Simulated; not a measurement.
# CdC2: one candidate structure

Aim: relax CdC2 from this start, random cell with space group P4mm (No. 99), and see where it ends.

Program: an electronic-structure code. Level of theory: DFT PBE, scalar-relativistic, plane waves, PAW. These are calculated values, not measurements.

### Step 1. The starting structure

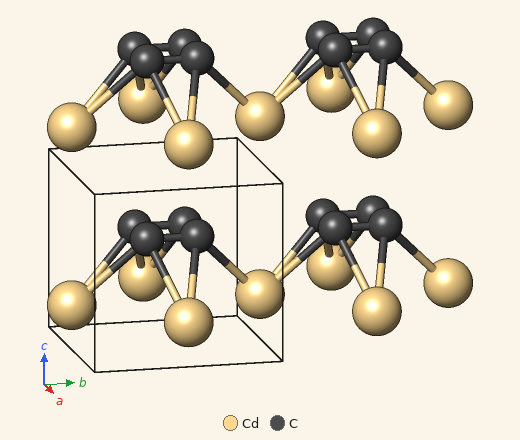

The starting structure, seen slightly off an axis (cadmium orange, carbon dark grey). 1×2×2 cells are drawn. Atoms on the faces are drawn again on the opposite ones.

As a file:

```cif
data_structure
_symmetry_space_group_name_H-M 'P 1'
_symmetry_Int_Tables_number 1
_cell_length_a 4.6324
_cell_length_b 4.6324
_cell_length_c 4.3846
_cell_angle_alpha 90.000
_cell_angle_beta 90.000
_cell_angle_gamma 90.000
_cell_volume 94.09
loop_
_atom_site_label
_atom_site_type_symbol
_atom_site_fract_x
_atom_site_fract_y
_atom_site_fract_z
_atom_site_occupancy
Cd1 Cd 0.50000 0.00000 0.25000 1
Cd2 Cd 0.00000 0.50000 0.25000 1
C1 C 0.36727 0.36727 0.63273 1
C2 C 0.63273 0.36727 0.63273 1
C3 C 0.36727 0.63273 0.63273 1
C4 C 0.63273 0.63273 0.63273 1
```

### Step 2. A loose first relaxation

The input, input.yaml:

```yaml
crystal:
  lattice:
    - [4.6323548557, 0.0, 0.0]
    - [0.0, 4.6323548557, 0.0]
    - [0.0, 0.0, 4.3846245395]
  atoms:
    - { symbol: Cd, position: [0.5, 0.0, 0.25] }
    - { symbol: Cd, position: [0.0, 0.5, 0.25] }
    - { symbol: C, position: [0.3672652625, 0.3672652625, 0.6327347375] }
    - { symbol: C, position: [0.6327347375, 0.3672652625, 0.6327347375] }
    - { symbol: C, position: [0.3672652625, 0.6327347375, 0.6327347375] }
    - { symbol: C, position: [0.6327347375, 0.6327347375, 0.6327347375] }
basis:
  ecutwfc: 420
kpoints:
  mp_grid: { grid: [4, 4, 4] }
hamiltonian:
  xc: pbe
scf:
  occupations: { method: gaussian, width: 0.1 }
  lower_state_search: "off"
output:
  forces: true
  stress: true
  eigenvalues: true
relax:
  adjacent_minimum: "off"
  f_tol: 0.04
  max_steps: 70
  cell: { stress_tol: 0.4 }
```

Run with:

```bash
dft run input.yaml --threads 1 --pin off --max-ram 2560MiB --backend cpu --events-out ev --progress --plain --runs-dir out
```

Output:

```text
Warning: RAYON_NUM_THREADS=1 ignored (pool sized by the plan → 1); use --threads N
Engine: dft, x86_64-unknown-linux-gnu
Pseudopotentials: kind: paw
Pseudopotential: Cd, paw, valence charge 20, recommended cutoff 420 eV (normal), Cd.paw
Pseudopotential: C, paw, valence charge 4, recommended cutoff 420 eV (normal), C.paw
Functional definition: PBE
  parameter kappa = 0.804
  parameter beta = 0.06672455060314922
  exchange = pbe_x(kappa = kappa, mu = beta*pi^2/3)
  correlation = pbe_c(beta = beta)
Crystal: 6 atoms, lattice volume = 94.088 Å³
Basis set: ecut = 420 eV, 1847 PW (Γ), exchange–correlation on 64×64×60 points (8 copies of the dense FFT grid, shifted against one another)
Bands: 34, of which v1, the nominal top of the filled ones, is band 28 counted from 1 (27 counted from 0)
Symmetry: 8 space group operations
Space group: P4mm (ITA 99), of the structure as read, at distance tolerance 4.5e-5 Å
k-points: 18 of 64 (time reversal used)
Non-local potential: Cd, projectors of the file, l = 0: 3, l = 1: 2, l = 2: 2, l = 3: 1
Non-local potential: C, projectors of the file, l = 0: 2, l = 1: 2, l = 2: 1
PAW form: soft (Blöchl's): semilocal exchange-correlation on the pseudo side does not see the compensation charge
PAW one-centre angular grid: Cd, 590 points (default); XC on 64 Gauss nodes
PAW one-centre angular grid: C, 110 points (default); XC on 64 Gauss nodes
Initial density: superposition of atomic densities (neutral atoms: chi_scale 0, normalization atom), corrected by the library's trained network
Initial wavefunctions: pseudopotential atomic-orbital guess
Functional: x = pbe(κ = 0.804, μ = 0.2195149727645171), c = pbe(β = 0.06672455060314922)
SCF iter   1: F=—  HF=-17495.955026 eV  |F-HF|=—  |Δ(HF+E_count)|=         —  Δρ=2.25e-2  dr2=1.08e0  ethr=1.77e-3  ⟨swp⟩=5.8  Hψ=2586  notcnv=0
preconditioner: auto → LDOS  [metal: Δε(μ)=0.061 eV  Ē_g=11.270 eV  σ=0.100 eV  W_gap=0.32  n_scr=26 (ndim 8)  ℏωp=24.2 eV  f_vac=0.064  D(μ)=4.12/eV (n_scr^D=30)  β→1.0]
SCF iter   2: F=—  HF=-17495.739506 eV  |F-HF|=—  |Δ(HF+E_count)|=   2.16e-1  Δρ=7.73e-3  dr2=4.57e-2  ethr=1.77e-3  ⟨swp⟩=2.0  Hψ=846  notcnv=0  defer=17
SCF iter   3: F=—  HF=-17495.751709 eV  |F-HF|=—  |Δ(HF+E_count)|=   1.22e-2  Δρ=3.59e-3  dr2=8.11e-3  ethr=8.16e-5  ⟨swp⟩=2.1  Hψ=995  notcnv=0  defer=17
SCF iter   4: F=—  HF=-17495.752132 eV  |F-HF|=—  |Δ(HF+E_count)|=   4.22e-4  Δρ=2.16e-3  dr2=2.60e-3  ethr=1.45e-5  ⟨swp⟩=2.0  Hψ=1067  notcnv=0  defer=17
SCF iter   5: F=—  HF=-17495.752013 eV  |F-HF|=—  |Δ(HF+E_count)|=   1.18e-4  Δρ=7.53e-4  dr2=3.10e-4  ethr=4.64e-6  ⟨swp⟩=2.0  Hψ=1064  notcnv=0  defer=17
SCF iter   6: F=—  HF=-17495.752081 eV  |F-HF|=—  |Δ(HF+E_count)|=   6.73e-5  Δρ=2.46e-4  dr2=2.64e-5  ethr=5.54e-7  ⟨swp⟩=2.0  Hψ=998  notcnv=0  defer=15
SCF iter   7: F=—  HF=-17495.752172 eV  |F-HF|=—  |Δ(HF+E_count)|=   9.13e-5  Δρ=7.29e-5  dr2=2.62e-6  ethr=4.71e-8  ⟨swp⟩=2.0  Hψ=925  notcnv=0  defer=15
SCF iter   8: F=—  HF=-17495.752173 eV  |F-HF|=—  |Δ(HF+E_count)|=   8.72e-7  Δρ=1.99e-5  dr2=1.82e-7  ethr=4.69e-9  ⟨swp⟩=2.0  Hψ=920  notcnv=0  defer=15
SCF iter   9: F=-17495.752173 eV  HF=-17495.752173 eV  |F-HF|=1.15e-8  |Δ(HF+E_count)|=   1.62e-7  Δρ=5.56e-6  dr2=1.32e-8  ethr=1.79e-10  ⟨swp⟩=9.3  Hψ=2497  notcnv=0
SCF 1 converged in 9 iterations: F = -17495.752173 eV  dr2 = 1.32e-8
relax step   1: F+E_penalty+E_count = -17495.75217315 eV  Δ(F+E_penalty+E_count) = +0.000e0 eV  max|allowed force component| = 1.425e1 eV/Å  Δτ_max = 0.0000 Å  P = +40.662 GPa  Ω = 94.088 Å³  (9 SCF iters, dr2 threshold 1.00e-7 eV, accepted)
Crystal: 6 atoms, lattice volume = 89.960 Å³
Basis set: ecut = 420 eV, 1749 PW (Γ), exchange–correlation on 64×64×60 points (8 copies of the dense FFT grid, shifted against one another)
Initial density: handed on by an earlier stage of this run
Initial wavefunctions: those handed on with the density
iter 1 solved again at ethr=1.54e-3 eV; its pass at ethr=3.10e-3 eV (dr2=8.63e-1 eV) is discarded
SCF iter   1: F=—  HF=-17500.873318 eV  |F-HF|=—  |Δ(HF+E_count)|=         —  Δρ=3.46e-2  dr2=8.69e-1  ethr=1.54e-3  ⟨swp⟩=1.0  Hψ=3110  notcnv=0
preconditioner: auto → LDOS  [metal: Δε(μ)=0.041 eV  Ē_g=10.808 eV  σ=0.100 eV  W_gap=0.22  n_scr=26 (ndim 8)  ℏωp=24.8 eV  f_vac=0.053  D(μ)=6.19/eV (n_scr^D=72)  β→1.0]
SCF iter   2: F=—  HF=-17500.510474 eV  |F-HF|=—  |Δ(HF+E_count)|=   3.63e-1  Δρ=2.36e-2  dr2=1.30e-1  ethr=1.54e-3  ⟨swp⟩=2.0  Hψ=1080  notcnv=0
SCF iter   3: F=—  HF=-17500.592658 eV  |F-HF|=—  |Δ(HF+E_count)|=   8.22e-2  Δρ=1.16e-2  dr2=5.28e-2  ethr=2.33e-4  ⟨swp⟩=2.2  Hψ=995  notcnv=0  defer=17
SCF iter   4: F=—  HF=-17500.611151 eV  |F-HF|=—  |Δ(HF+E_count)|=   1.85e-2  Δρ=4.50e-3  dr2=1.01e-2  ethr=9.43e-5  ⟨swp⟩=2.0  Hψ=1033  notcnv=0  defer=17
SCF iter   5: F=—  HF=-17500.611845 eV  |F-HF|=—  |Δ(HF+E_count)|=   6.94e-4  Δρ=1.51e-3  dr2=1.03e-3  ethr=1.80e-5  ⟨swp⟩=2.0  Hψ=951  notcnv=0  defer=17
SCF iter   6: F=—  HF=-17500.611787 eV  |F-HF|=—  |Δ(HF+E_count)|=   5.82e-5  Δρ=5.41e-4  dr2=9.27e-5  ethr=1.84e-6  ⟨swp⟩=2.0  Hψ=1019  notcnv=0  defer=17
SCF iter   7: F=—  HF=-17500.611758 eV  |F-HF|=—  |Δ(HF+E_count)|=   2.81e-5  Δρ=2.23e-4  dr2=1.84e-5  ethr=1.66e-7  ⟨swp⟩=2.0  Hψ=1040  notcnv=0  defer=17
SCF iter   8: F=—  HF=-17500.611762 eV  |F-HF|=—  |Δ(HF+E_count)|=   4.04e-6  Δρ=6.32e-5  dr2=1.02e-6  ethr=3.28e-8  ⟨swp⟩=2.0  Hψ=901  notcnv=0  defer=17
SCF iter   9: F=-17500.611764 eV  HF=-17500.611764 eV  |F-HF|=2.52e-7  |Δ(HF+E_count)|=   1.18e-6  Δρ=2.23e-5  dr2=1.06e-7  ethr=1.07e-9  ⟨swp⟩=8.0  Hψ=2614  notcnv=0
SCF 2 converged in 9 iterations: F = -17500.611764 eV  dr2 = 1.06e-7
relax step   2: F+E_penalty+E_count = -17500.61176390 eV  Δ(F+E_penalty+E_count) = -4.860e0 eV  max|allowed force component| = 5.375e0 eV/Å  Δτ_max = 0.1517 Å  P = +14.117 GPa  Ω = 89.960 Å³  energy of the carried Pulay correction = +7.697e-3 eV  (9 SCF iters, dr2 threshold 6.00e-7 eV, accepted)
Crystal: 6 atoms, lattice volume = 87.263 Å³
Basis set: ecut = 420 eV, 1701 PW (Γ), exchange–correlation on 64×64×60 points (8 copies of the dense FFT grid, shifted against one another)
iter 1 solved again at ethr=3.38e-4 eV; its pass at ethr=3.10e-3 eV (dr2=1.89e-1 eV) is discarded
SCF iter   1: F=—  HF=-17502.101973 eV  |F-HF|=—  |Δ(HF+E_count)|=         —  Δρ=1.56e-2  dr2=1.89e-1  ethr=3.38e-4  ⟨swp⟩=1.2  Hψ=3006  notcnv=0
preconditioner: auto → LDOS  [metal: Δε(μ)=0.024 eV  Ē_g=10.852 eV  σ=0.100 eV  W_gap=0.14  n_scr=26 (ndim 8)  ℏωp=25.1 eV  f_vac=0.053  D(μ)=7.66/eV (n_scr^D=84)  β→1.0]
SCF iter   2: F=—  HF=-17502.038606 eV  |F-HF|=—  |Δ(HF+E_count)|=   6.34e-2  Δρ=1.13e-2  dr2=3.29e-2  ethr=3.37e-4  ⟨swp⟩=2.1  Hψ=1105  notcnv=0  defer=1
SCF iter   3: F=—  HF=-17502.048113 eV  |F-HF|=—  |Δ(HF+E_count)|=   9.51e-3  Δρ=5.51e-3  dr2=1.04e-2  ethr=5.87e-5  ⟨swp⟩=2.0  Hψ=789  notcnv=0  defer=1
SCF iter   4: F=—  HF=-17502.050688 eV  |F-HF|=—  |Δ(HF+E_count)|=   2.58e-3  Δρ=2.77e-3  dr2=2.91e-3  ethr=1.85e-5  ⟨swp⟩=1.8  Hψ=676  notcnv=0  defer=1
SCF iter   5: F=—  HF=-17502.050713 eV  |F-HF|=—  |Δ(HF+E_count)|=   2.44e-5  Δρ=6.85e-4  dr2=1.73e-4  ethr=5.20e-6  ⟨swp⟩=2.0  Hψ=961  notcnv=0  defer=1
SCF iter   6: F=—  HF=-17502.050784 eV  |F-HF|=—  |Δ(HF+E_count)|=   7.11e-5  Δρ=2.28e-4  dr2=2.78e-5  ethr=3.09e-7  ⟨swp⟩=2.0  Hψ=961  notcnv=0  defer=1
SCF iter   7: F=—  HF=-17502.050780 eV  |F-HF|=—  |Δ(HF+E_count)|=   3.77e-6  Δρ=6.67e-5  dr2=2.45e-6  ethr=4.96e-8  ⟨swp⟩=2.8  Hψ=1291  notcnv=0  defer=1
SCF iter   8: F=-17502.050781 eV  HF=-17502.050781 eV  |F-HF|=7.89e-9  |Δ(HF+E_count)|=   6.52e-7  Δρ=2.46e-5  dr2=3.50e-7  ethr=1.07e-9  ⟨swp⟩=8.0  Hψ=2633  notcnv=0
SCF 3 converged in 8 iterations: F = -17502.050781 eV  dr2 = 3.50e-7
relax step   3: F+E_penalty+E_count = -17502.05078085 eV  Δ(F+E_penalty+E_count) = -1.439e0 eV  max|allowed force component| = 2.177e0 eV/Å  Δτ_max = 0.0588 Å  P = +3.629 GPa  Ω = 87.263 Å³  energy of the carried Pulay correction = +1.292e-2 eV  (8 SCF iters, dr2 threshold 6.00e-7 eV, accepted)
[... 12 lines left out ...]
relax step   4: F+E_penalty+E_count = -17502.68665406 eV  Δ(F+E_penalty+E_count) = -6.359e-1 eV  max|allowed force component| = 5.094e-1 eV/Å  Δτ_max = 0.0566 Å  P = -0.009 GPa  Ω = 83.370 Å³  energy of the carried Pulay correction = +2.073e-2 eV  (7 SCF iters, dr2 threshold 6.00e-7 eV, accepted)
[... 12 lines left out ...]
relax step   5: F+E_penalty+E_count = -17502.86523567 eV  Δ(F+E_penalty+E_count) = -1.786e-1 eV  max|allowed force component| = 1.723e-1 eV/Å  Δτ_max = 0.0944 Å  P = +0.501 GPa  Ω = 80.493 Å³  energy of the carried Pulay correction = +2.673e-2 eV  (7 SCF iters, dr2 threshold 6.00e-7 eV, accepted)
[... 11 lines left out ...]
relax step   6: F+E_penalty+E_count = -17502.86942557 eV  Δ(F+E_penalty+E_count) = -4.190e-3 eV  max|allowed force component| = 5.736e-2 eV/Å  Δτ_max = 0.0227 Å  P = -0.804 GPa  Ω = 82.437 Å³  energy of the carried Pulay correction = +2.265e-2 eV  (6 SCF iters, dr2 threshold 6.00e-7 eV, accepted)
[... 9 lines left out ...]
relax step   7: F+E_penalty+E_count = -17502.87248883 eV  Δ(F+E_penalty+E_count) = -3.063e-3 eV  max|allowed force component| = 3.545e-2 eV/Å  Δτ_max = 0.0037 Å  P = +0.197 GPa  Ω = 81.705 Å³  energy of the carried Pulay correction = +2.418e-2 eV  (5 SCF iters, dr2 threshold 6.00e-7 eV, accepted)
Basis set: ecut = 420 eV, 1567 PW (Γ), exchange–correlation on 72×72×48 points (8 copies of the dense FFT grid, shifted against one another)
Initial wavefunctions: pseudopotential atomic-orbital guess (no wavefunctions were taken with the density)
iter 1 solved again at ethr=9.36e-8 eV; its pass at ethr=3.10e-3 eV (dr2=5.24e-5 eV) is discarded
SCF iter   1: F=—  HF=-17502.871099 eV  |F-HF|=—  |Δ(HF+E_count)|=         —  Δρ=3.98e-4  dr2=1.42e-5  ethr=9.36e-8  ⟨swp⟩=3.8  Hψ=3894  notcnv=0
preconditioner: auto → LDOS  [metal: Δε(μ)=0.054 eV  Ē_g=11.178 eV  σ=0.100 eV  W_gap=0.29  n_scr=18 (ndim 8)  ℏωp=26.0 eV  f_vac=0.066  D(μ)=3.62/eV (n_scr^D=30)  β→1.0]
SCF iter   2: F=—  HF=-17502.871242 eV  |F-HF|=—  |Δ(HF+E_count)|=   1.43e-4  Δρ=9.08e-5  dr2=3.88e-6  ethr=2.54e-8  ⟨swp⟩=2.0  Hψ=1120  notcnv=0
SCF iter   3: F=—  HF=-17502.871238 eV  |F-HF|=—  |Δ(HF+E_count)|=   4.40e-6  Δρ=4.45e-5  dr2=8.94e-7  ethr=6.93e-9  ⟨swp⟩=2.0  Hψ=1083  notcnv=0
SCF iter   4: F=—  HF=-17502.871237 eV  |F-HF|=—  |Δ(HF+E_count)|=   2.55e-7  Δρ=1.48e-5  dr2=7.00e-8  ethr=1.60e-9  ⟨swp⟩=3.0  Hψ=1310  notcnv=0
SCF iter   5: F=—  HF=-17502.871237 eV  |F-HF|=—  |Δ(HF+E_count)|=   2.06e-9  Δρ=4.34e-6  dr2=6.97e-9  ethr=1.25e-10  ⟨swp⟩=2.8  Hψ=1213  notcnv=0
SCF iter   6: F=-17502.871237 eV  HF=-17502.871237 eV  |F-HF|=2.18e-11  |Δ(HF+E_count)|=  6.33e-10  Δρ=6.06e-7  dr2=9.92e-11  ethr=6.86e-12  ⟨swp⟩=4.4  Hψ=2065  notcnv=0
SCF 8 converged in 6 iterations: F = -17502.871237 eV  dr2 = 9.92e-11
relax step   8: F+E_penalty+E_count = -17502.87123749 eV  Δ(F+E_penalty+E_count) = +1.251e-3 eV  max|allowed force component| = 3.986e-2 eV/Å  Δτ_max = 0.0000 Å  P = +0.105 GPa  Ω = 81.705 Å³  stress off target by 2.80e-1 GPa  SCF on the basis re-selected at this cell (its energy is not comparable with the rows above)  (6 SCF iters)
basis re-selected at this cell: Δ(F+E_penalty+E_count) = +1.251e-3 eV, ΔP = -0.092 GPa vs the last step (what re-selecting the basis moved, of the pressure what is left beyond the Pulay correction that the steps carried, after the strain that the cell walked since its last selection, with what the two solves' SCF thresholds leave and, on support functions, any second-order correction that the steps lacked; it is no measure of the basis error at this ecutwfc). The dense FFT grid was sized anew with the basis: this SCF ran on 36×36×24 points, the steps before it on 32×32×30, so part of this shift can come from that change (see relax.cell in the input reference). This SCF's stress stands 2.80e-1 GPa from its target on what of the cell is left free (relax.cell.stress_tol is 4.00e-1 GPa) and its largest allowed force component is 3.99e-2 eV/Å (relax.f_tol is 4.00e-2 eV/Å): within both
SCF converged after 6 iterations
Free energy (F): -17502.871237 eV
Harris-Foulkes:  -17502.871237 eV  (|F-HF|=2.18e-11)
Internal energy: -17502.853122 eV  (E = F + TS)
E sigma→0 (E₀):  -17502.862180 eV
Entropy (-TS):   -0.018115 eV (-3.019 meV/atom)
Fermi energy:    10.142540 eV
--- Per-component energies (eV) ---
  E_band       = -901.119048
  E_kinetic    = 1355.813796
  E_local      = -7401.707272  (includes V_loc(G=0)·N_el)
  E_nonlocal   = 177.882928
  E_hartree    = 3374.150017
  E_xc         = -541.128100
  E_vxc        = -675.381163  (∫ρ·V_xc dr)
  E_paw        = -8562.500594  (= ΣΔE_a)
  E_vpaw       = -1106.026864  (= ΣTr[D̂ρ^β])
  E_aug_tail   = 0.000053  (compensation charges beyond the density's cutoff)
  E_ewald      = -5905.363951
  E_smearing   = -0.018115  (= −TS)
  E_closure    = -0.000000  (closes the sum)
  Σ components = -17502.871237   (vs F -17502.871237, Δ=0.00e0)
--- Forces (eV/Å), atoms counted from 1 ---
  atom   1  Cd    -0.00000000    -0.00000000    -0.00185816
  atom   2  Cd    -0.00000000    -0.00000000    -0.00185816
  atom   3  C     -0.03986054    -0.03986054     0.00092721
  atom   4  C      0.03986054    -0.03986054     0.00092721
  atom   5  C     -0.03986054     0.03986054     0.00092721
  atom   6  C      0.03986054     0.03986054     0.00092721
  max |Σ_I F_I| component: 7.46e-6 eV/Å
--- Stress (GPa, compression-positive) ---
        0.279705       0.000000       0.000000
        0.000000       0.279705      -0.000000
        0.000000      -0.000000      -0.244754
  P = ⅓ Tr σ = 0.1049 GPa (1.049 kbar)
--- Band table (eV; the first three rows and the last of 18) ---
  k-point 0: bands = ["-92.2772", "-92.2768", "-53.3631", "-53.3631", "-53.3499", "-53.3490", "-53.3367", "-53.3367", "-7.8152", "-0.7112", "-0.7112", "0.8643", "1.1165", "1.2459", "1.4795", "1.4795", "1.6609", "1.9288", "1.9288", "1.9467", "2.1578", "2.9491", "3.9742", "5.0981", "7.7808", "8.7123", "8.7123", "11.3725", "11.3725", "12.6272", "13.9382", "15.2869", "16.3377", "16.9263"]
  k-point 1: bands = ["-92.2772", "-92.2768", "-53.3630", "-53.3630", "-53.3517", "-53.3507", "-53.3365", "-53.3365", "-7.6525", "-1.1015", "-1.1015", "1.2179", "1.3039", "1.3551", "1.5778", "1.7761", "1.7761", "1.9784", "2.1664", "2.3264", "2.3264", "2.7353", "3.7795", "4.8289", "7.5706", "8.7260", "8.7260", "10.2102", "10.2102", "12.4139", "13.0208", "15.0405", "17.4165", "17.4388"]
  k-point 2: bands = ["-92.2771", "-92.2767", "-53.3629", "-53.3629", "-53.3534", "-53.3524", "-53.3364", "-53.3364", "-7.4765", "-1.3765", "-1.3765", "0.8460", "1.3255", "1.6577", "1.6577", "1.7215", "1.9806", "2.1012", "2.1751", "3.1460", "3.2022", "3.2022", "3.3786", "4.3062", "7.3535", "7.8590", "7.8590", "10.1598", "10.1598", "11.8297", "12.1064", "14.8304", "17.2563", "17.2563"]
  k-point 17: bands = ["-92.2769", "-92.2769", "-53.3657", "-53.3595", "-53.3529", "-53.3529", "-53.3399", "-53.3334", "-7.4803", "-0.9354", "-0.9354", "0.9521", "1.1260", "1.4467", "1.4467", "1.4970", "1.7876", "1.7876", "1.8410", "2.0932", "2.0932", "3.2670", "5.9733", "6.8001", "6.8001", "7.0012", "7.6496", "9.9198", "9.9198", "9.9345", "14.8538", "14.8538", "16.0369", "16.0369"]
--- Relaxed structure (7 steps of the walk, 7 accepted, 1 SCFs on fresh bases) ---
  F+E_penalty+E_count = -17502.87123749 eV   max|allowed force component| = 3.986e-2 eV/Å   (the final SCF, on the basis selected at the relaxed cell)
  cell:  # Å, volume = 81.7050 Å³
    - [4.804990497905382, -3.9230780761464754e-34, 2.31768096967341e-32]
    - [3.9230780761464754e-34, 4.804990497905382, 0.0]
    - [2.1937354047602587e-32, 0.0, 3.5388611427662005]
  atoms:
    - { symbol: Cd, position: [0.5, 4.99306444926104e-19, 0.17188803540428388] }
    - { symbol: Cd, position: [9.645542300112065e-33, 0.5, 0.17188803540428388] }
    - { symbol: C, position: [0.3447465862629383, 0.3447465862629383, 0.6717907197978581] }
    - { symbol: C, position: [0.6552534137370617, 0.3447465862629383, 0.6717907197978581] }
    - { symbol: C, position: [0.3447465862629383, 0.6552534137370617, 0.6717907197978581] }
    - { symbol: C, position: [0.6552534137370617, 0.6552534137370617, 0.6717907197978581] }
```

Wall time 37 s (1 thread of Intel Xeon Platinum 8488C (Sapphire Rapids), shared host); peak memory 0.38 GiB.

The steps of the relaxation:

| step | E - E(step 1) (eV/cell) | largest force component (eV/Å) | pressure (GPa) | volume (Å³) |
| --- | --- | --- | --- | --- |
| 1 | 0.0000 | 14.2457 | 40.66 | 94.09 |
| 2 | -4.8596 | 5.3747 | 14.12 | 89.96 |
| 3 | -6.2986 | 2.1770 | 3.63 | 87.26 |
| 4 | -6.9345 | 0.5094 | -0.01 | 83.37 |
| 5 | -7.1131 | 0.1723 | 0.50 | 80.49 |
| 6 | -7.1173 | 0.0574 | -0.80 | 82.44 |
| 7 | -7.1203 | 0.0354 | 0.20 | 81.70 |
| 8 | -7.1191 | 0.0399 | 0.10 | 81.70 |

Step 1 is the start. Step 8 repeats the geometry before it on a plane-wave basis chosen anew for that cell, so its energy need not be comparable with the rows above.

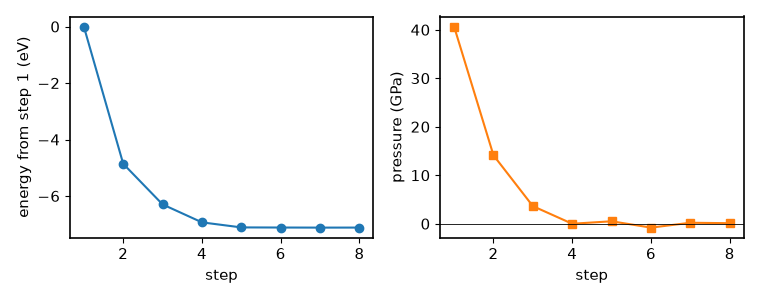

Energy and pressure along the relaxation.

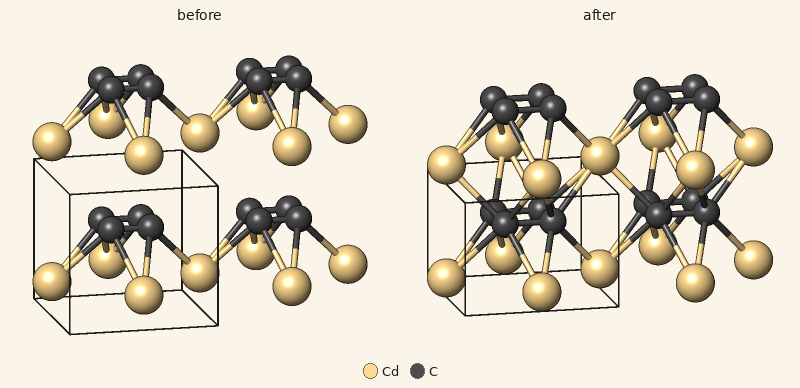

Before and after, at one scale.

|  | before | after | change |
| --- | --- | --- | --- |
| a (Å) | 4.632 | 4.805 | +3.7 % |
| b (Å) | 4.632 | 4.805 | +3.7 % |
| c (Å) | 4.385 | 3.539 | -19.3 % |
| volume (Å³/atom) | 15.68 | 13.62 | -13.2 % |
| shortest distance (Å) | 1.230 | 1.492 | +21.3 % |
| space group (0.01 Å) | P4mm | P4/mmm | changed |

[end of part 1 of 2]
